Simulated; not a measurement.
# Ir: the cost of one run

Program: an electronic-structure code. Level of theory: DFT PBE, scalar-relativistic, plane waves, PAW. These are calculated values, not measurements.

### Step 1. The system as given

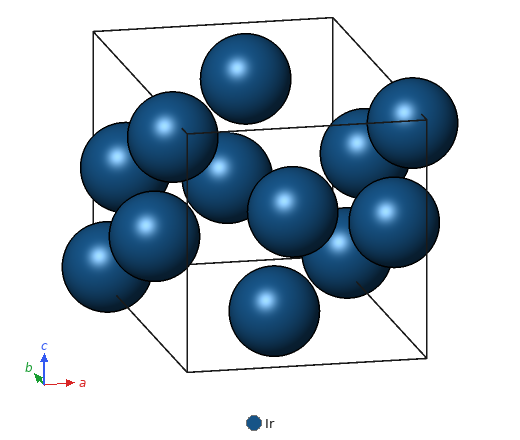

The starting structure, seen slightly off an axis (iridium blue). The cell drawn here is the conventional one.

As a file:

```
Ir
1.0
     2.07112   -3.51017    0.00000
     2.07112    3.51017    0.00000
     0.00000    0.00000    4.14776
Ir
4
Cartesian
  2.0711 2.4396 0.3256
  2.0711 -1.0706 1.7483
  2.0711 -2.4396 3.8222
  2.0711 1.0706 2.3995
```

This is candidate A: alpha-gallium type (Cmce, No. 64).

(A quick probe on a coarse mesh, which set the mesh and smearing, is not shown.)

### Step 3. Rough relaxation on the coarse mesh (candidate A)

Contents of input.yaml:

```yaml
crystal:
  lattice:
    - [2.071124104, -3.5101712706, 0.0]
    - [2.071124104, 3.5101712706, 0.0]
    - [0.0, 0.0, 4.1477581044]
  atoms:
    - { symbol: Ir, position: [0.1525, 0.8475, 0.0785] }
    - { symbol: Ir, position: [0.6525, 0.3475, 0.4215] }
    - { symbol: Ir, position: [0.8475, 0.1525, 0.9215] }
    - { symbol: Ir, position: [0.3475, 0.6525, 0.5785] }
basis:
  ecutwfc: 420
kpoints:
  mp_grid: { grid: [6, 6, 4] }
hamiltonian:
  xc: pbe
scf:
  occupations: { method: gaussian, width: 0.1 }
  lower_state_search: "off"
output:
  forces: true
  stress: true
  eigenvalues: true
relax:
  adjacent_minimum: "off"
  f_tol: 0.04
  max_steps: 70
  cell: { stress_tol: 0.4 }
```

What time and memory should one allow on 1 thread of an Arm CPU, shared host?

About 70 s, with a peak of 0.44 GiB.
